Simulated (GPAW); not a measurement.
# Deformation density of AuSb₂

AuSb₂ in the cubic space group Fm3̄m, with a = 6.886 Å. The map shows the electron density less that of free, spherical, neutral atoms set at the same places, in a plane through a Au atom and its nearest Sb neighbour. It comes from a density by PBE in GPAW (a 450 eV cutoff and 6 × 6 × 6 k-points). The geometry is the one relaxed with PBE. Red marks more electrons than in the free atoms, blue fewer; grey discs hide the 0.65 Å about each nucleus in or near the plane. Values under −0.1 e/Å³, found near nuclei, share the last colour.

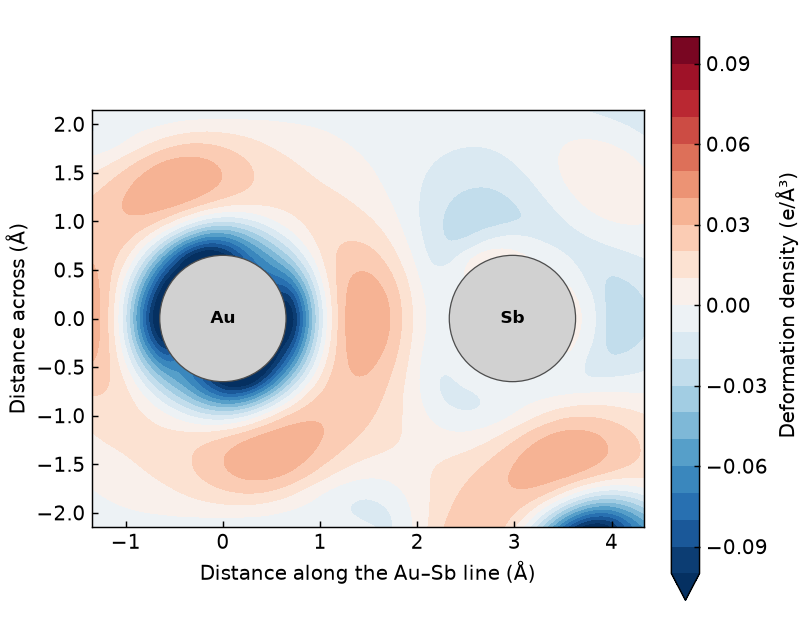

Au and Sb are 2.98 Å apart, and the deformation density between them is highest about halfway, at 0.042 e/Å³. Summed over the region nearest to each atom, the charges are Au −0.05 e and Sb +0.03 e (positive: electrons lost). Charges counted in this way are much smaller than oxidation numbers. The run says nothing on whether this crystal structure is the stable one.

Values given without a source come from calculations.

Measured cost: 21 s on 1 thread of Intel Xeon at 2.80GHz (Skylake/Cascade Lake), shared host (GPAW, SCF and density, PBE, Sb2Au, 3 atoms, k-mesh 6×6×6, cutoff 450 eV).
